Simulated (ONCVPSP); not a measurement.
**How the fcfact shapes an ONCV potential for V**

Aim: generate and test one potential in full, then change the fcfact and see what happens to hardness, ghosts and transferability.

The numbers are computed with ONCVPSP 4.0.1 (PBEsol, scalar-relativistic, spin-unpolarised reference atom).

5 further runs of the same task are left out: 5 set aside as unsound or not needed.

### Step 1. The design

Typed settings, in words:

```json
{
 "element": "vanadium (V, Z = 23)",
 "type": "optimised norm-conserving Vanderbilt (ONCV)",
 "frozen core": "[Ne]",
 "valence charge": "13",
 "reference configuration": "3s2 3p6 3d4 4s1",
 "partial waves": "3s+4s: rc 1.80 bohr, ncon 4, nbas 7, qcut 6 1/bohr, 3 projectors, debl 1.6 Ha; 3p: rc 1.10 bohr, ncon 4, nbas 8, qcut 7.6 1/bohr, 1 projector; 3d: rc 1.60 bohr, ncon 4, nbas 8, qcut 10.8 1/bohr, 2 projectors, debl 3.6 Ha",
 "local potential": "polynomial inside 1.00 bohr (lpopt 5, dvloc0 4 Ha)",
 "core correction": "Teter function, fcfact 2.25, rcfact 1.55"
}
```

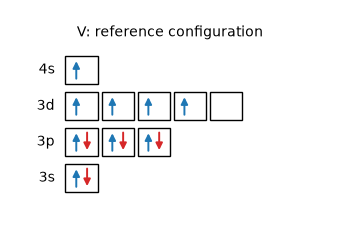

The outer shells as boxes. The arrows follow Hund's rule for the drawing; the calculation itself is spin-unpolarised.

An earlier all-electron run gives the scale for the radii.

All-electron outer shells of the reference configuration (PBEsol, scalar-relativistic, ld1.x):

| shell | level (eV) | outermost node (bohr) | outermost maximum (bohr) |
| --- | --- | --- | --- |
| 2p | -498.70 | – | 0.21 |
| 3s | -66.37 | 0.38 | 0.82 |
| 3p | -40.43 | 0.35 | 0.85 |
| 4s | -3.88 | 1.18 | 2.90 |
| 3d | -2.44 | – | 0.92 |
| 4p | -1.02 | 1.33 | 4.01 |

### Step 2. The first potential

V.dat

```
# ATOM AND REFERENCE CONFIGURATION
# atsym  z   nc   nv     iexc    psfile
  V 23.00    3    4  -116133      upf
#
#   n    l    f
    1    0    2.00
    2    0    2.00
    2    1    6.00
    3    0    2.00
    3    1    6.00
    3    2    4.00
    4    0    1.00
#
# PSEUDOPOTENTIAL AND OPTIMIZATION
# lmax
    2
#
#   l,   rc,      ep,       ncon, nbas, qcut
    0    1.80    0.00    4    7    6.00
    1    1.10    0.00    4    8    7.60
    2    1.60    0.00    4    8   10.80
#
# LOCAL POTENTIAL
# lloc, lpopt,  rc(5),   dvloc0
    4    5    1.00    4.00
#
# VANDERBILT-KLEINMAN-BYLANDER PROJECTORs
# l, nproj, debl
    0    3    1.60
    1    1    2.50
    2    2    3.60
#
# MODEL CORE CHARGE
# icmod, fcfact, rcfact
    3    2.25    1.55
#
# LOG DERIVATIVE ANALYSIS
# epsh1, epsh2, depsh
   -4.00    5.00    0.02
#
# OUTPUT GRID
# rlmax, drl
    6.00    0.01
#
# TEST CONFIGURATIONS
# ncnf
    4
# nvcnf
#   n    l    f
    4
    3    0    2.00
    3    1    6.00
    3    2    3.00
    4    0    2.00
#
    4
    3    0    2.00
    3    1    6.00
    3    2    3.00
    4    0    1.00
#
    4
    3    0    2.00
    3    1    6.00
    3    2    3.00
    4    0    0.00
#
    4
    3    0    2.00
    3    1    6.00
    3    2    3.50
    4    0    1.50
#
```

Command:

```sh
$ oncvpsp.x < V.dat > V.out
```

What the program wrote to V.out (without the consistency checks and plot data):

```text
ONCVPSP  (Optimized Norm-Conservinng Vanderbilt PSeudopotential)
scalar-relativistic version 4.0.1

#   n    l    f        energy (Ha)
    1    0    2.00    -1.9678591E+02
    2    0    2.00    -2.1966561E+01
    2    1    6.00    -1.8326754E+01
    3    0    2.00    -2.4391430E+00
    3    1    6.00    -1.4859343E+00
    3    2    4.00    -8.9717958E-02
    4    0    1.00    -1.4270263E-01

Reference configufation results
  iterations    36
  all-electron total energy (Ha)   -9.47963834D+02

Begin loop to  construct optimized pseudo wave functions
and semi-local pseudopoentials for all angular momenta

   Wellstate for l =  0  n =  5
     eigenvalue =   1.4573
     asymptotic potential =   1.9573
     half-point radius =  3.3911

Calculating optimized projector #   1

 for l=   0

    Fraction of norm inside rc  0.975561
    Optimizing pswf for qcut=   5.99 a_B^-1,  ecut=  17.95 Ha
    Residual kinetic energy error=  3.90D-06 Ha

    Energy error per electron        Cutoff
         Ha          eV             Ha
         0.01000     0.27211        6.56
         0.00100     0.02721        8.58
         0.00010     0.00272       10.32
         0.00001     0.00027       15.78

Calculating optimized projector #   2

 for l=   0

    Fraction of norm inside rc  0.062145
    Optimizing pswf for qcut=   5.99 a_B^-1,  ecut=  17.95 Ha
    Residual kinetic energy error=  1.59D-05 Ha

    Energy error per electron        Cutoff
         Ha          eV             Ha
         0.01000     0.27211        4.53
         0.00100     0.02721        6.78
         0.00010     0.00272       13.39
         0.00001     0.00027       20.53

Calculating optimized projector #   3

 for l=   0

    Fraction of norm inside rc  0.168819
    Optimizing pswf for qcut=   5.99 a_B^-1,  ecut=  17.95 Ha
    Residual kinetic energy error=  1.88D-04 Ha

    Energy error per electron        Cutoff
         Ha          eV             Ha
         0.01000     0.27211        5.98
         0.00100     0.02721       13.13
         0.00010     0.00272       19.59
         0.00001     0.00027       35.40

Calculating optimized projector #   1

 for l=   1

    Fraction of norm inside rc  0.626805
    Optimizing pswf for qcut=   7.60 a_B^-1,  ecut=  28.90 Ha
    Residual kinetic energy error=  1.64D-04 Ha

    Energy error per electron        Cutoff
         Ha          eV             Ha
         0.01000     0.27211       16.92
         0.00100     0.02721       21.70
         0.00010     0.00272       58.06
         0.00001     0.00027      162.65

   Wellstate for l =  2  n =  5
     eigenvalue =   3.5103
     asymptotic potential =   4.0103
     half-point radius =  2.7620

Calculating optimized projector #   1

 for l=   2

    Fraction of norm inside rc  0.592171
    Optimizing pswf for qcut=  10.80 a_B^-1,  ecut=  58.27 Ha
    Residual kinetic energy error=  4.23D-06 Ha

    Energy error per electron        Cutoff
         Ha          eV             Ha
         0.01000     0.27211       31.91
         0.00100     0.02721       39.56
         0.00010     0.00272       46.04
         0.00001     0.00027       52.41

Calculating optimized projector #   2

 for l=   2

    Fraction of norm inside rc  0.188639
    Optimizing pswf for qcut=  10.80 a_B^-1,  ecut=  58.27 Ha
    Residual kinetic energy error=  4.05D-06 Ha

    Energy error per electron        Cutoff
         Ha          eV             Ha
         0.01000     0.27211       37.56
         0.00100     0.02721       45.71
         0.00010     0.00272       51.35
         0.00001     0.00027       56.67

Construct Vanderbilt / Kleinmman-Bylander projectors

B matrix Hermiticity error, ll=   0
   1   2    1.4662E-04
   1   3   -3.7671E-04
   2   3    5.1074E-05

  Orthonormal projector coefficients  8.9135E+00  2.6834E+00  5.9613E-01

B matrix Hermiticity error, ll=   2
   1   2   -1.9359E-04

  Orthonormal projector coefficients -6.8058E+00 -1.5921E+00

Model core correction analysis
  based on d2Exc/dn_idn_j

d2excae - all-electron derivatives

   -4.055626D-02   -3.717955D-02   -2.220251D-02   -1.831692D-03
   -3.717991D-02   -3.522799D-02   -2.230033D-02   -2.342208D-03
   -2.220307D-02   -2.230062D-02   -2.071278D-02   -1.161083D-02
   -1.831527D-03   -2.341786D-03   -1.160289D-02   -3.409115D-02

d2excps - pseudofunction derivatives with no core correction

   -4.993593D-02   -3.913315D-02   -2.330169D-02   -2.546720D-03
   -3.913368D-02   -3.739265D-02   -2.448067D-02   -2.426200D-03
   -2.330187D-02   -2.448100D-02   -2.187143D-02   -1.159520D-02
   -2.547329D-03   -2.425781D-03   -1.158726D-02   -3.413523D-02

rms 2nd derivative error    2.676331E-03

rmatch, rhocmatch    0.4973   21.9140

Teter function model core charge with specified parameters

d2excps - pseudofunction derivatives with core correction

   -3.963819D-02   -3.512414D-02   -2.172625D-02   -1.914457D-03
   -3.512410D-02   -3.500105D-02   -2.343574D-02   -2.193595D-03
   -2.172647D-02   -2.343602D-02   -2.139966D-02   -1.150487D-02
   -1.914269D-03   -2.193155D-03   -1.149693D-02   -3.409636D-02

rms 2nd derivative error    8.989516E-04

Pseudoatom total energy  -71.667018

Diagnostic tests using Vanderbilt-Kleinman-Bylander pseudopotentials
  1 or more projectors used as specified by nproj input data

   l    rcore       rmatch      e in        delta e   norm test  slope test

   0   1.8105797   1.8655528  -2.4391430   0.0000019   1.0001363   1.0001206
   0   1.8105797   1.8655528  -0.1427026   0.0000013   1.0000195   1.0000150
   0   1.8105797   1.8655528   1.4572974   0.0000210   1.0001585   1.0001585

   1   1.1020093   1.1354687  -1.4859343  -0.0000257   0.9999958   1.0000292

   2   1.6064161   1.6551903  -0.0897180   0.0000001   1.0000368   1.0000365
   2   1.6064161   1.6551903   3.5102820   0.0000768   1.0001106   1.0001106

 Testing for bound ghosts
   n   l    E NL Schr. Eq   E Basis Diag.   E Cutoff

   1   0       -2.439141       -2.439129     80.77
   2   0       -0.142701       -0.090117     80.77

   2   1       -1.485960       -1.483540    182.75

   3   2       -0.089718       -0.078894    133.35

 Testing for highly-localized positive-energy ghosts
       l    <radius>/rc     E Basis Diag.   E Cutoff

Test configuration 0

   n   l     f        eae           eps        diff
   1   0  2.0000 -196.78590535
   2   0  2.0000  -21.96656143
   2   1  6.0000  -18.32675375
   3   0  2.0000   -2.43914302   -2.43914109    1.93D-06
   3   1  6.0000   -1.48593434   -1.48596003   -2.57D-05
   3   2  4.0000   -0.08971796   -0.08971786    1.02D-07
   4   0  1.0000   -0.14270263   -0.14270137    1.26D-06

    Total energies and differences
      AE_ref= -9.47963834D+02  AE_tst= -9.47963834D+02  dif=  0.00D+00
      PS_ref= -7.16670181D+01  PS_tst= -7.16670181D+01  dif=  4.26D-13
      PSP excitation error= -4.26D-13

Test configuration 1

   n   l     f        eae           eps        diff
   1   0  2.0000 -196.91688248
   2   0  2.0000  -22.11901744
   2   1  6.0000  -18.47718504
   3   0  2.0000   -2.57372609   -2.57291051    8.16D-04
   3   1  6.0000   -1.61501952   -1.61450548    5.14D-04
   3   2  3.0000   -0.19050676   -0.18977933    7.27D-04
   4   0  2.0000   -0.17331107   -0.17341769   -1.07D-04

    Total energies and differences
      AE_ref= -9.47963834D+02  AE_tst= -9.47985168D+02  dif= -2.13D-02
      PS_ref= -7.16670181D+01  PS_tst= -7.16886950D+01  dif= -2.17D-02
      PSP excitation error=  3.43D-04

Test configuration 2

   n   l     f        eae           eps        diff
   1   0  2.0000 -197.19962580
   2   0  2.0000  -22.39561771
   2   1  6.0000  -18.75431344
   3   0  2.0000   -2.85330077   -2.85290762    3.93D-04
   3   1  6.0000   -1.89493952   -1.89454245    3.97D-04
   3   2  3.0000   -0.46505150   -0.46439102    6.60D-04
   4   0  1.0000   -0.40066232   -0.40076383   -1.02D-04

    Total energies and differences
      AE_ref= -9.47963834D+02  AE_tst= -9.47700359D+02  dif=  2.63D-01
      PS_ref= -7.16670181D+01  PS_tst= -7.14037590D+01  dif=  2.63D-01
      PSP excitation error=  2.16D-04

Test configuration 3

psatom: WARNING lschvkbb convergence error n,l,iter=   3   2   5
ea(ii),et,emin,emax -1.055979E-01 -1.161577E-01 -1.161577E-01 -1.161577E-01
run_config: WARNING for fully non-local PS atom, stg. 1
 WARNING no output for configuration 4

Test configuration 4

   n   l     f        eae           eps        diff
   1   0  2.0000 -196.84252457
   2   0  2.0000  -22.03264243
   2   1  6.0000  -18.39192939
   3   0  2.0000   -2.49838370   -2.49806892    3.15D-04
   3   1  6.0000   -1.54278110   -1.54269677    8.43D-05
   3   2  3.5000   -0.13319776   -0.13304389    1.54D-04
   4   0  1.5000   -0.15635082   -0.15641549   -6.47D-05

    Total energies and differences
      AE_ref= -9.47963834D+02  AE_tst= -9.47983257D+02  dif= -1.94D-02
      PS_ref= -7.16670181D+01  PS_tst= -7.16865178D+01  dif= -1.95D-02
      PSP excitation error=  7.73D-05
```

Run time: 4.9 s. Hardware: 1 thread, shared host.

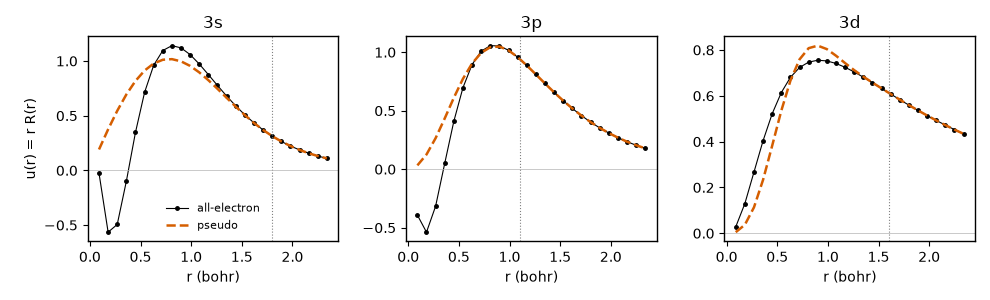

Bound waves of the atom and their pseudo partners (3s, 3p, 3d), with the matching radii dotted. The curves join 26 sampled radii, too few to resolve the innermost nodes.

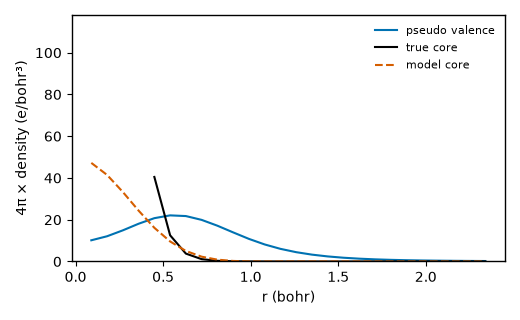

Valence density, true core and model core. The true core is left out near the nucleus, where the program caps it.

### Step 3. Transferability, from the output's test configurations

1 test gave no usable energy difference (3s2 3p6 3d3 4s0).

Excitation and ionisation energies from 3s2 3p6 3d4 4s1, with the error of the potential.

```tsv
valence configuration	charge	ΔE all-electron (eV)	error AE − PS (meV)
3s2 3p6 3d3 4s2	0	-0.581	+9.3
3s2 3p6 3d3 4s1	+1	7.170	+5.9
3s2 3p6 3d3.5 4s1.5	0	-0.529	+2.1
```

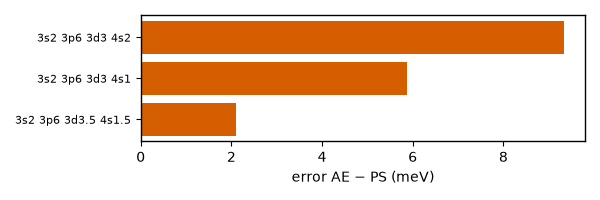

Error of the potential in each test configuration.

### Step 4. Scattering by logarithmic derivatives

Taken from the files of the generation run. The phase is arctan(r·R′/R) of the radial function R, unwrapped, with energies in Ha. A pole is an energy at which the radial function vanishes at the test radius. The pseudo phase is shifted by a multiple of π to meet the all-electron one at the reference energy. Levels narrower than the energy grid can be missing from the poles. The last column is the largest difference on the grid between −0.5 and +0.5 Ha.

| channel | radius (bohr) | reference (Ha) | poles AE | poles PS | window around the reference with phases within 0.05 rad (Ha) | largest difference near zero (rad) |
| --- | --- | --- | --- | --- | --- | --- |
| s | 1.83 | -0.14 | -2.26, 4.29 | -2.26, 4.29 | the whole range | 0.000 |
| p | 1.12 | -1.49 | 1.65 | 1.35 | below 2.5 | 0.011 |
| d | 1.63 | -0.09 | 0.67 | 0.67 | the whole range | 0.000 |

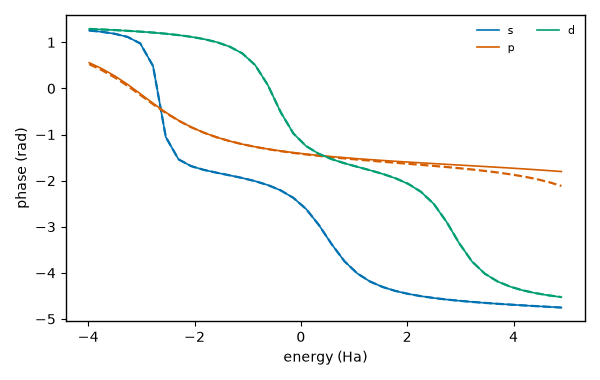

All-electron (solid) and pseudo (dashed) phases against energy.

### Step 5. Plane-wave cutoff and ghosts

Read off the output, the cutoffs (Ha) at which the residual kinetic energy of the hardest occupied pseudo-wave falls to 1 and 0.1 mHa per electron: 40 Ha and 58 Ha.

The program's own ghost test: no bound ghost flagged; no localised positive-energy state flagged.

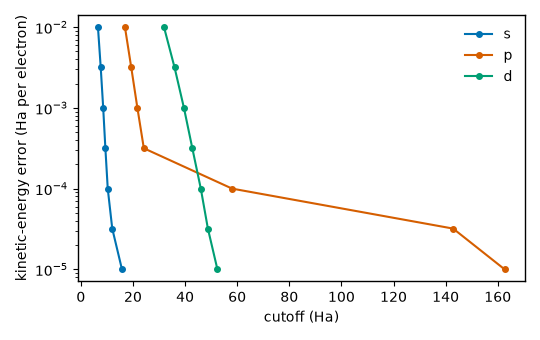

Convergence profile of the first projector's wave in each channel.

(Continued in part 2 of 2.)
